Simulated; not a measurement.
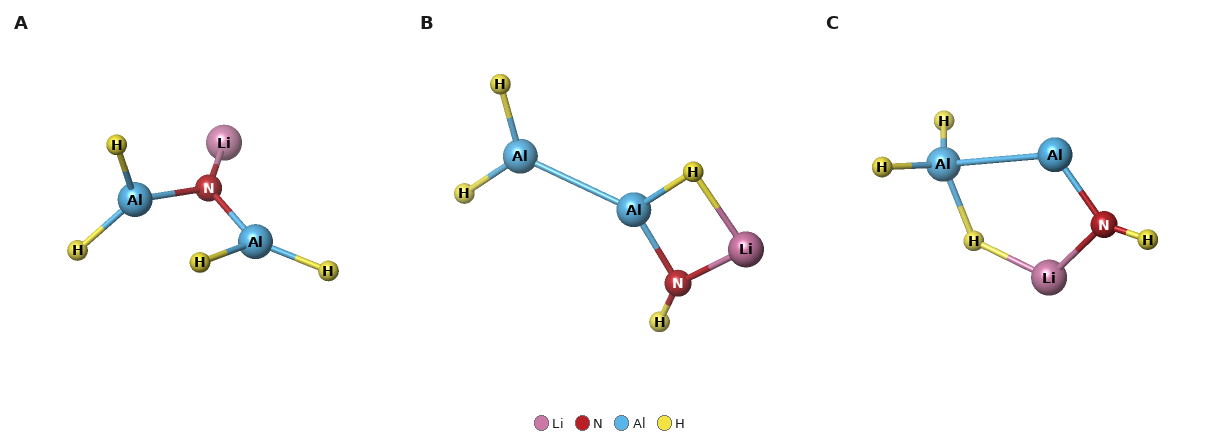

3 stationary structures of one formula. Geometries: PBE-D4/def2-SVP. Electronic energies: PBE-D4/def2-SVP, without zero-point energy. No frequency run is at hand to confirm each as a minimum. Each is one conformer, not always the lowest.

Which structure is the most stable?

A is lowest (Cs); C lies 0.317 eV above it, B lies 0.597 eV above it (Cs).

Timing: 3 timed runs behind this (inputs of 8 atoms) took 14 to 68 s of wall time each, on 2 threads of Arm Neoverse V1. The hosts were shared, so the times are rough. The program was a development build.
